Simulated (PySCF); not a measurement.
## Geometry relaxation of CH7NSi

The run: geometry relaxation of CH7NSi. Method and program: RKS PBE0-D4/def2-TZVP, density fitting (PySCF 2.14.0).

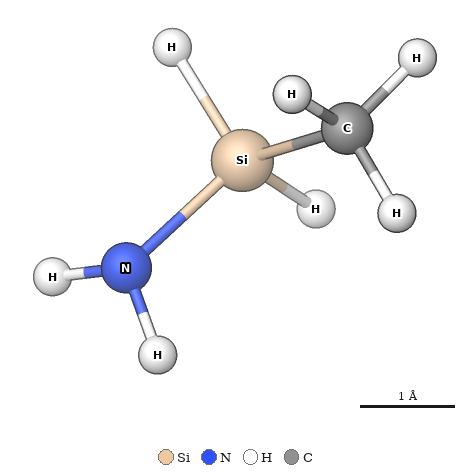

Fig. 1: The input geometry (ball-and-stick view, seen at a tilt). Bond lengths as drawn: C–H 1.09 Å, C–Si 1.86 Å, H–N 1.01 Å, H–Si 1.48 to 1.49 Å and N–Si 1.76 Å.

Summary

- outcome: converged
- total energy: −10514.6857 eV
- largest force (length of the vector) at the end: 0.011 eV/Å
- hardware: 4 threads of Intel Xeon @ 2.50GHz, 180 GiB of memory available, shared host
- wall time: 1.8 min (CPU time 5.8 min)
- peak memory: 1.3 GiB

The input
```python
import json, numpy as np
from pyscf import gto, scf, dft, mp, cc
EV, BOHR = 27.211386245988, 0.529177210903
mol = gto.M(atom="""
Si -0.875120 -0.082949 -0.419013
N -0.039537 -1.317236 0.519538
H -1.516481 -0.654664 -1.638059
H -1.944204 0.426983 0.475623
C 0.354464 1.227574 -0.883581
H -0.642567 -1.966187 1.009295
H 0.653725 -1.854815 0.013482
H 0.831201 1.628900 0.013293
H 1.133496 0.822733 -1.534804
H -0.136303 2.043905 -1.418881
""", basis="def2-tzvp", charge=0, spin=0, max_memory=8670, verbose=0)
def mean_field(mol, dm=None):
    mf = dft.RKS(mol, xc="pbe0").density_fit()
    mf.conv_tol = 1e-9; mf.grids.level = 4
    mf.kernel(dm0=dm)
    if not mf.converged: mf = mf.newton().run(mf.mo_coeff, mf.mo_occ)
    assert mf.converged
    return mf
def d4(mol):
    from pyscf.dispersion.dftd4 import DFTD4Dispersion
    real = gto.M(atom=[(mol.atom_pure_symbol(i), mol.atom_coord(i)) for i in range(10)], unit='B', charge=mol.charge, spin=None, basis='def2-svp', verbose=0)
    r = DFTD4Dispersion(real, xc="pbe0", atm=True).get_dispersion(grad=True); return r["energy"], r["gradient"]
def energy_and_gradient(mol, dm=None):
    mf = mean_field(mol, dm); e, g = d4(mol)
    return mf, (mf.e_tot + e) * EV, (mf.nuc_grad_method().kernel()[:10] + g) * EV / BOHR
out = {}
# rational-function steps on a BFGS-updated Hessian; the first Hessian (eV/A^2) comes from GFN2-xTB
H = np.load("h0.npy"); x = mol.atom_coords(unit="A").ravel(); dm = old = None; trust = 0.2; steps = []
for it in range(90):
    mol.set_geom_(x.reshape(-1, 3), unit="A"); mf, e, g = energy_and_gradient(mol, dm); g = g.ravel(); dm = mf.make_rdm1()
    print(f"relax step {it + 1}: E = {e:.6f} eV, largest force component {abs(g).max():.4f} eV/A", flush=True); steps.append([e, x.reshape(-1, 3).tolist(), (-g).reshape(-1, 3).tolist()])
    if abs(g).max() < 0.008: out['converged'] = True; break
    if old is not None:
        s, z = x - old[0], g - old[1]
        if s @ z > 1e-8: H = H + np.outer(z, z) / (s @ z) - np.outer(H @ s, H @ s) / (s @ H @ s)
        trust = max(0.03, trust / 2) if e > old[2] + 1e-4 else min(0.35, trust * 1.3)
    w, V = np.linalg.eigh(H); w = np.maximum(abs(w), 0.08); f = V.T @ g; M = np.diag(np.append(w, 0.0)); M[-1, :-1] = M[:-1, -1] = f
    dx = V @ (-f / (w - np.linalg.eigvalsh(M)[0])); big = np.linalg.norm(dx.reshape(-1, 3), axis=1).max(); dx *= min(1, trust / big)
    old = (x, g, e); x = x + dx
out.update(energy=e, forces=steps[-1][2], positions=steps[-1][1], steps=steps)
out['s2'] = mf.spin_square()[0]; out['nelec'] = mol.nelec
print(f"Total energy {out['energy']:.6f} eV, <S^2> {out['s2']:.4f}")
json.dump(out, open("out.json", "w"), default=float)
```

Run as:
```bash
OMP_NUM_THREADS=4 python run.py
```

What the program printed
```
relax step 1: E = -10514.656944 eV, largest force component 0.7606 eV/A
relax step 2: E = -10514.681428 eV, largest force component 0.1830 eV/A
relax step 3: E = -10514.684740 eV, largest force component 0.1445 eV/A
relax step 4: E = -10514.685433 eV, largest force component 0.0932 eV/A
relax step 5: E = -10514.685556 eV, largest force component 0.1110 eV/A
relax step 6: E = -10514.685720 eV, largest force component 0.0338 eV/A
relax step 7: E = -10514.685737 eV, largest force component 0.0073 eV/A
```

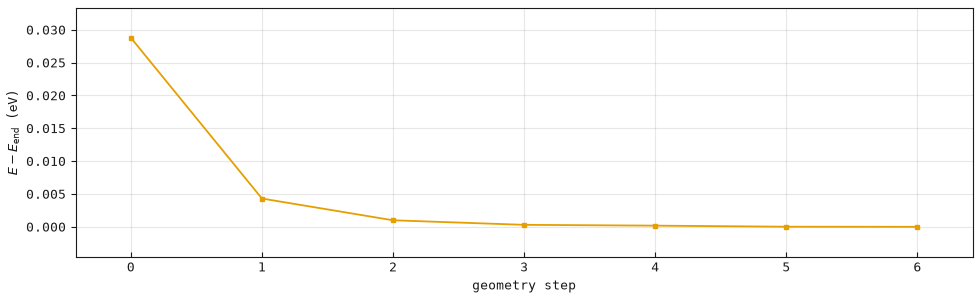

Fig. 2: Progress of the relaxation, step by step (the first geometry is step 0 here and step 1 in the log).

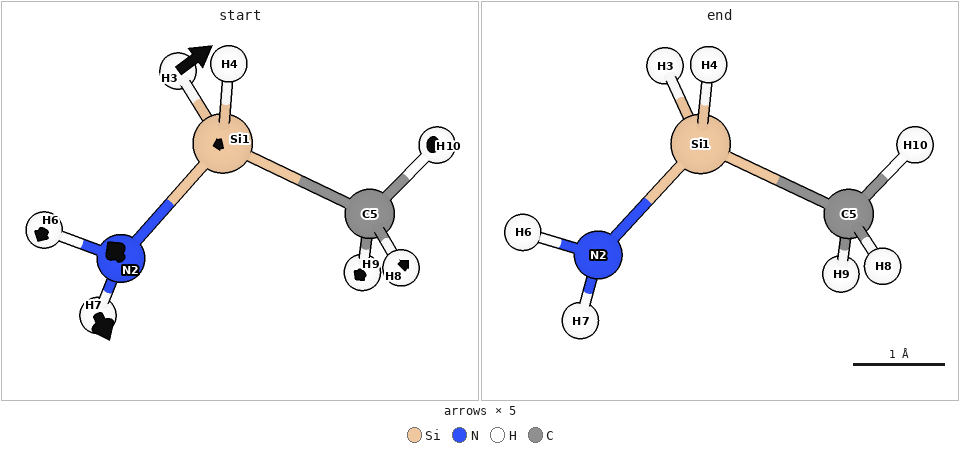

Fig. 3: Before (left) and after (right) the relaxation, at one scale (ball-and-stick view, seen at a tilt). The black arrows give the displacements, magnified 5 times. The atom that moves furthest after the best rigid fit is H3 (0.096 Å). By element the largest moves are H 0.096 Å, N 0.065 Å, Si 0.023 Å, C 0.012 Å. Distances before and after: Si1–N2 1.761 → 1.724 Å, Si1–C5 1.856 → 1.864 Å, Si1–H3 1.491 → 1.497 Å, N2–H6 1.012 → 1.007 Å. Among the angles that change: Si1–N2–H7 115.5° → 119.6°, Si1–N2–H6 115.1° → 119.0°, N2–Si1–H3 111.8° → 114.7°. After 6 geometry steps the energy has fallen by 0.029 eV. The largest force component goes from 0.76 to 0.0073 eV/Å. (Atoms are counted from 1 in the order of the input.)

```
Total energy -10514.685737 eV, <S^2> 0.0000
```

Trajectory as extended XYZ (Å, eV, eV/Å), 7 frames, from step=1 to step=7
```
10
Properties=species:S:1:pos:R:3:forces:R:3 step=1 energy=-10514.65694
Si   -0.8751   -0.0829   -0.4190    0.3918  -0.7606   0.5177
N    -0.0395   -1.3172    0.5195   -0.3152   0.2730  -0.3751
H    -1.5165   -0.6547   -1.6381   -0.0662   0.1299  -0.1157
H    -1.9442    0.4270    0.4756   -0.0567   0.0851  -0.0215
C     0.3545    1.2276   -0.8836   -0.0248   0.0916  -0.0766
H    -0.6426   -1.9662    1.0093    0.0539   0.0694   0.0110
H     0.6537   -1.8548    0.0135   -0.0036   0.0649   0.0739
H     0.8312    1.6289    0.0133   -0.0097   0.0151  -0.0180
H     1.1335    0.8227   -1.5348   -0.0042  -0.0053   0.0071
H    -0.1363    2.0439   -1.4189    0.0348   0.0369  -0.0034
10
Properties=species:S:1:pos:R:3:forces:R:3 step=2 energy=-10514.68143
Si   -0.8627   -0.1111   -0.4071   -0.1592   0.1186  -0.1072
N    -0.0582   -1.3365    0.5044    0.0707  -0.1830  -0.1224
H    -1.5353   -0.5805   -1.6657    0.0428  -0.0282   0.0871
H    -1.9335    0.4312    0.4757    0.0171  -0.0313   0.0022
C     0.3491    1.2192   -0.8864    0.0762  -0.0150   0.0573
H    -0.6387   -1.9838    1.0180    0.0316   0.0333   0.0193
H     0.6908   -1.8482    0.0538   -0.0823   0.0919   0.0907
H     0.8234    1.6391    0.0033    0.0168   0.0165  -0.0132
H     1.1333    0.8176   -1.5336    0.0114   0.0091  -0.0061
H    -0.1480    2.0266   -1.4288   -0.0249  -0.0120  -0.0081
10
Properties=species:S:1:pos:R:3:forces:R:3 step=3 energy=-10514.68474
Si   -0.8725   -0.1047   -0.4073   -0.0154   0.0500  -0.0311
N    -0.0611   -1.3376    0.4845   -0.0415  -0.1445   0.0402
H    -1.5535   -0.5806   -1.6532    0.0036   0.0062   0.0061
H    -1.9318    0.4317    0.4906    0.0038  -0.0058   0.0035
C     0.3529    1.2153   -0.8866   -0.0091   0.0189  -0.0064
H    -0.6221   -1.9757    1.0307    0.0462   0.0580  -0.0234
H     0.6902   -1.8441    0.0404    0.0068   0.0256   0.0154
H     0.8307    1.6401   -0.0013   -0.0004  -0.0015  -0.0013
H     1.1343    0.8076   -1.5335    0.0010  -0.0013  -0.0015
H    -0.1427    2.0212   -1.4343    0.0053  -0.0056  -0.0018
10
Properties=species:S:1:pos:R:3:forces:R:3 step=4 energy=-10514.68543
Si   -0.8750   -0.1000   -0.4075    0.0186  -0.0323   0.0126
N    -0.0738   -1.3495    0.4727    0.0932  -0.0109  -0.0761
H    -1.5611   -0.5636   -1.6543   -0.0070   0.0144  -0.0043
H    -1.9268    0.4311    0.5015   -0.0080   0.0122  -0.0074
C     0.3570    1.2159   -0.8845   -0.0079   0.0006  -0.0008
H    -0.6286   -1.9899    1.0169   -0.0174  -0.0218   0.0262
H     0.7004   -1.8374    0.0449   -0.0686   0.0442   0.0432
H     0.8342    1.6430   -0.0002   -0.0011  -0.0009   0.0015
H     1.1389    0.8043   -1.5288   -0.0051  -0.0017   0.0024
H    -0.1356    2.0204   -1.4369    0.0037  -0.0038   0.0025
10
Properties=species:S:1:pos:R:3:forces:R:3 step=5 energy=-10514.68556
Si   -0.8746   -0.0981   -0.4040    0.0115  -0.0284   0.0045
N    -0.0717   -1.3574    0.4609   -0.1110   0.0640   0.0402
H    -1.5768   -0.5463   -1.6488    0.0080   0.0055   0.0136
H    -1.9166    0.4368    0.5150    0.0056  -0.0027  -0.0012
C     0.3588    1.2150   -0.8859   -0.0023  -0.0106   0.0000
H    -0.6192   -1.9854    1.0287    0.0213   0.0216  -0.0225
H     0.6905   -1.8510    0.0282    0.0719  -0.0493  -0.0385
H     0.8416    1.6412   -0.0042   -0.0007  -0.0025   0.0021
H     1.1363    0.8005   -1.5336   -0.0016  -0.0006   0.0021
H    -0.1337    2.0202   -1.4367   -0.0024   0.0031  -0.0004
10
Properties=species:S:1:pos:R:3:forces:R:3 step=6 energy=-10514.68572
Si   -0.8757   -0.1008   -0.4076    0.0036   0.0177   0.0003
N    -0.0718   -1.3512    0.4651    0.0044  -0.0338   0.0092
H    -1.5712   -0.5532   -1.6531    0.0003  -0.0041  -0.0033
H    -1.9231    0.4345    0.5047    0.0001  -0.0017   0.0017
C     0.3573    1.2134   -0.8861   -0.0049  -0.0015  -0.0048
H    -0.6181   -1.9841    1.0280    0.0064   0.0119  -0.0082
H     0.7001   -1.8408    0.0396   -0.0103   0.0110   0.0042
H     0.8368    1.6396   -0.0026   -0.0007  -0.0016   0.0017
H     1.1371    0.7997   -1.5313    0.0007  -0.0003  -0.0002
H    -0.1343    2.0184   -1.4381    0.0006   0.0024  -0.0008
10
Properties=species:S:1:pos:R:3:forces:R:3 step=7 energy=-10514.68574
Si   -0.8748   -0.0998   -0.4070    0.0007  -0.0005  -0.0013
N    -0.0723   -1.3525    0.4646    0.0059   0.0059  -0.0073
H    -1.5702   -0.5526   -1.6527   -0.0011   0.0005  -0.0007
H    -1.9217    0.4348    0.5062   -0.0004   0.0007   0.0000
C     0.3581    1.2141   -0.8859   -0.0004  -0.0008   0.0009
H    -0.6201   -1.9855    1.0248   -0.0041  -0.0063   0.0064
H     0.6988   -1.8416    0.0377   -0.0004   0.0003   0.0015
H     0.8385    1.6390   -0.0022    0.0004   0.0002   0.0005
H     1.1373    0.8005   -1.5321    0.0001  -0.0004  -0.0002
H    -0.1333    2.0201   -1.4367   -0.0003   0.0005   0.0000
```
